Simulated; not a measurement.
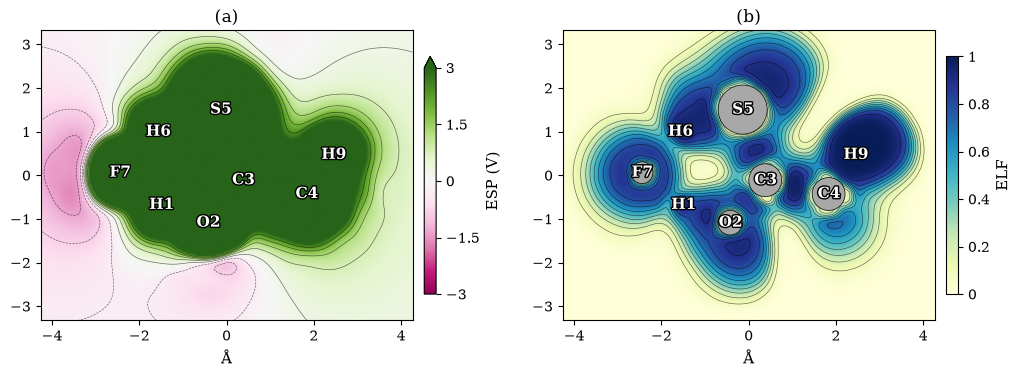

Figure. C2H5OS···F. (a) molecular electrostatic potential; (b) ELF on the plane of atoms O2, C3 and C4. Grey discs cover the atomic cores in the ELF map.

A transition-state structure; geometry: PBE0-D4/def2-TZVP.

Level of theory: RKS PBE0-D4/def2-TZVPP.

The calculation's input:

```
crystal:
  periodic: [false, false, false]
  atoms:
    - {symbol: H, position_ang: [-0.609364, -1.745705, 0.045541]}
    - {symbol: O, position_ang: [-0.961307, -0.658561, 0.166496]}
    - {symbol: C, position_ang: [0.026408, 0.108215, -0.001424]}
    - {symbol: C, position_ang: [-0.219612, 1.570423, 0.116069]}
    - {symbol: S, position_ang: [1.586956, -0.464666, -0.347380]}
    - {symbol: H, position_ang: [1.027195, -1.880812, -0.295752]}
    - {symbol: F, position_ang: [0.071995, -2.715269, -0.137349]}
    - {symbol: H, position_ang: [-0.988046, 1.855879, -0.606482]}
    - {symbol: H, position_ang: [0.683720, 2.151374, -0.051766]}
    - {symbol: H, position_ang: [-0.617744, 1.779121, 1.112147]}
basis:
  gaussian: {orbitals: def2-TZVPP}
hamiltonian: {xc: pbe0, dispersion: d4}
output: {orbitals: {seedname: orbitals}}
```

Launched as:

```sh
dft run in.yaml --threads 4 --pin off --events-out ev --progress --plain --max-ram 9574MiB
```

Interpret the plot.

Atoms in the plane: H, O, C, S and F.
F7···H1 (1.20 Å): the ELF climbs to about 0.90 towards the hydrogen, whose own shell it is.
C–O (1.26 Å): the ELF peaks at about 0.85 between the atoms (a polar covalent bond).
C–C (1.49 Å): the ELF peaks at about 0.95 between the atoms, as expected for localised, covalent bonding.
C–S (1.70 Å): the ELF peaks at about 0.90 between the atoms; localised, covalent bonding.
C–H (1.09 Å): the ELF climbs to about 1 towards the hydrogen; a covalent bond by its length.
The ELF also peaks beside O2 and S5, away from the bonds: lone-pair regions.
Outside the dense part of the complex the potential is most negative (−1.6 V) near F7.

Cost: the PBE0-D4/def2-TZVPP run behind this (10 atoms in its input) took 1.7 s (wall time) on 4 threads of virtual AMD Turin. The host was shared with other jobs. The program was a development build.
